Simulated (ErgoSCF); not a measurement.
# One shape, several levels: HNO (nitroxyl)

Aim: a comparison of 6 runs (HF/STO-3G, HF/3-21G, HF/def2-SVP, BP86/Ahlrichs VDZ, B3LYP/6-31G*, PBE/cc-pVDZ) of HNO (nitroxyl). 

Program for the calculation: ErgoSCF 3.8.

5 further runs of the same task are left out: 4 that didn't finish, 1 set aside as unsound or not needed.

### Step 1. The structure to begin with

The species is HNO (3 atoms), meant as a singlet with charge 0. As SMILES, `N=O`. Geometry: relaxed at GFN2-xTB.

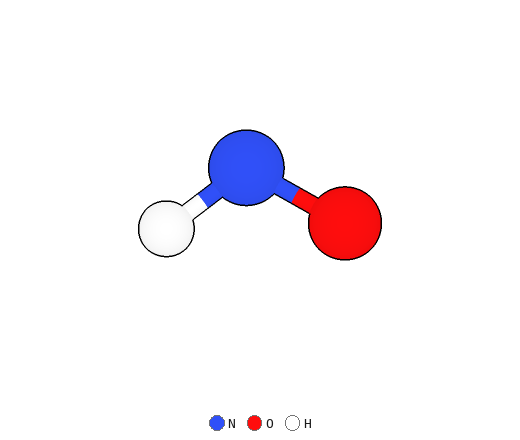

Viewed from a chosen angle; nitrogen blue, oxygen red, hydrogen white.

### Step 2. The energy at HF/STO-3G (run 1)

The input, job.ego:

```
set_nthreads("env")
molecule_inline Angstrom
N  -0.275940 0.297220 -0.114780
O  0.768580 0.418030 0.466150
H  -0.492640 -0.715240 -0.351380
EOF
scf.use_diagonalization = 1
basis = "STO-3G"
scf.output_mulliken_pop = 1
tmpdir = "."
scf.max_number_of_iterations = 120
run "HF"
```

The basis set STO-3G is read from a file made from the Basis Set Exchange's data (not shown).

On the command line:

```console
$ ergo job.ego
```

What it wrote:

```text
[...]
INSC SCF_general constructor, number of basis functions: 11
[...]
INSC Energy   1 =       -110.79458117416
[...]
INDE E_LUMO =          0.22823648048
[...]
INSC Energy  11 =       -128.05923380404  ( diff     -0.000000000015604 )
[...]
RESC CONVERGED after  11 iterations.
RESC FINAL ENERGY:       -128.05923380404
[...]
INSC SCF: dipole_moment_x [atomic units] =      -0.06911104
INSC SCF: dipole_moment_y [atomic units] =      -0.56252632
INSC SCF: dipole_moment_z [atomic units] =      -0.10362821
[...]
```

Wall time 0.58 s (1 thread of Arm Neoverse V1, shared host); peak memory 0.26 GiB.

### Step 3. A single-point energy at HF/3-21G (run 2)

The input, run.inp:

```
set_nthreads("env")
molecule_inline Angstrom
N       -0.275940       0.297220      -0.114780
O        0.768580       0.418030       0.466150
H       -0.492640      -0.715240      -0.351380
EOF
scf.max_number_of_iterations = 120
scf.use_diagonalization = 1
tmpdir = "."
basis = "3-21G"
scf.output_mulliken_pop = 1
run "HF"
```

The basis set 3-21G is read from a file made from the Basis Set Exchange's data (not shown).

On the command line:

```console
$ ergo run.inp
```

What it wrote:

```text
[...]
INSC SCF_general constructor, number of basis functions: 20
[...]
INSC Energy   1 =        -82.19935106146
[...]
INDE E_LUMO =          0.10585784488
[...]
INSC Energy  17 =       -129.03723751670  ( diff     -0.000000000000767 )
[...]
RESC CONVERGED after  17 iterations.
RESC FINAL ENERGY:       -129.03723751670
[...]
INSC SCF: dipole_moment_x [atomic units] =      -0.35018798
INSC SCF: dipole_moment_y [atomic units] =      -0.74967741
INSC SCF: dipole_moment_z [atomic units] =      -0.27813421
[...]
```

It took 0.72 s on 1 thread of Arm Neoverse V1, shared host; peak memory 0.26 GiB.

Runs 3 to 5 aren't shown in full; the table further down has their settings and results.

### Step 4. A single-point energy at PBE/cc-pVDZ (run 6)

The input, geom.xyz:

```xyz
3

N     -0.275940     0.297220    -0.114780
O      0.768580     0.418030     0.466150
H     -0.492640    -0.715240    -0.351380
```

The input, run.inp:

```
set_nthreads("env")
molecule "geom.xyz"
tmpdir = "."
XC.angint = 41
scf.use_diagonalization = 1
XC.radint = 1e-11
scf.output_mulliken_pop = 1
XC.sparse_mode = 0
spin_polarization = 0
charge = 0
basis = "cc-pVDZ"
scf.max_number_of_iterations = 120
run "PBE"
```

The basis set cc-pVDZ is read from a file made from the Basis Set Exchange's data (not shown).

On the command line:

```console
$ ergo < run.inp
```

What it wrote:

```text
[...]
INDF Weighted mixed functional:
[...]
INSC Energy   1 =        -56.64995306848
[...]
INDE E_LUMO =         -0.13967175930
[...]
INSC Energy  32 =       -130.34597245263  ( diff      0.000000000000284 )
[...]
RESC CONVERGED after  32 iterations.
RESC FINAL ENERGY:       -130.34597245263
[...]
INSC SCF: dipole_moment_x [atomic units] =      -0.21550728
INSC SCF: dipole_moment_y [atomic units] =      -0.53338203
INSC SCF: dipole_moment_z [atomic units] =      -0.17963255
[...]
```

Run time: 6.3 s. Hardware: 1 thread of Arm Neoverse V1, shared host; peak memory 0.26 GiB.

### Step 5. Overview of the runs

```
run                               level           solver  iteration cap  energy (Eh)  dipole moment (D)  wall time
  1                           HF/STO-3G  diagonalisation            120  -128.059234               1.46     0.58 s
  2                            HF/3-21G  diagonalisation            120  -129.037238               2.22     0.72 s
  3                         HF/def2-SVP  diagonalisation            120  -129.680058               2.14      2.5 s
  4                   BP86/Ahlrichs VDZ     purification            100  -130.324658               1.85      2.3 s
  5  B3LYP/6-31G* (spherical functions)  diagonalisation            120  -130.464152               1.68      4.8 s
  6                         PBE/cc-pVDZ  diagonalisation            120  -130.345972               1.53      6.3 s
```

### Step 6. Outcome

| quantity | value |
| --- | --- |
| run 6: total energy | -130.34597 Eh |
| run 6: dipole moment | 1.53 D |

In words: The dipole moment (its size) runs from 1.46 D (HF/STO-3G) to 2.22 D (HF/3-21G). Totals of different functionals can't be ranked against each other. In run 1 the basis is minimal, so the values are rough. All runs together took 17 s, the longest 6.3 s.
